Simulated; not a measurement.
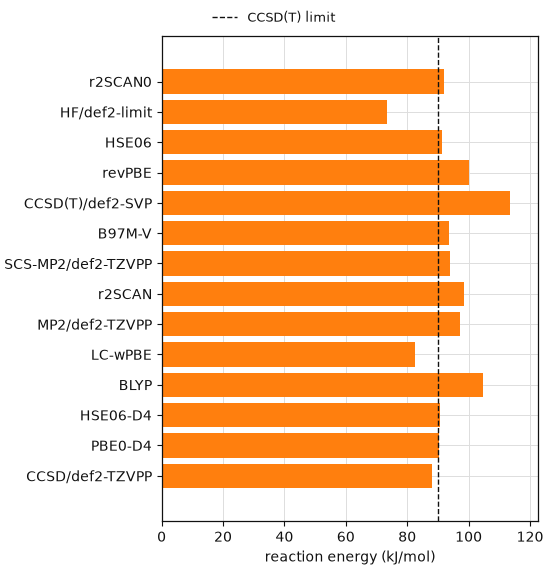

Electronic reaction energy of CH₆BNSi (CN1B[SiH2]1) → CH₆BNSi (B1CN[SiH2]1) (SMILES in brackets) at several levels (functionals in def2-TZVPP unless a basis is named), isolated molecules at PBE0-D4 triple-zeta geometries, minima by their frequencies, no zero-point or thermal terms. The line is frozen-core CCSD(T) at the basis limit (MP2 extrapolated from triple and quadruple zeta, plus CCSD(T) less MP2 in a smaller set). No dispersion term is added to r2SCAN0, HSE06, revPBE, r2SCAN, LC-wPBE and BLYP. The distance of CCSD(T)/def2-SVP, SCS-MP2/def2-TZVPP, MP2/def2-TZVPP and CCSD/def2-TZVPP to the limit includes basis error.

What range do the values span, the line included?

Answer. From 73.3 kJ/mol (HF/def2-limit) to 113.6 kJ/mol (CCSD(T)/def2-SVP).

Which level comes closest to the line (CCSD(T) limit), and which misses most?

Answer. Closest PBE0-D4 (90.3 kJ/mol), against 90.0 kJ/mol; farthest CCSD(T)/def2-SVP (113.6 kJ/mol).
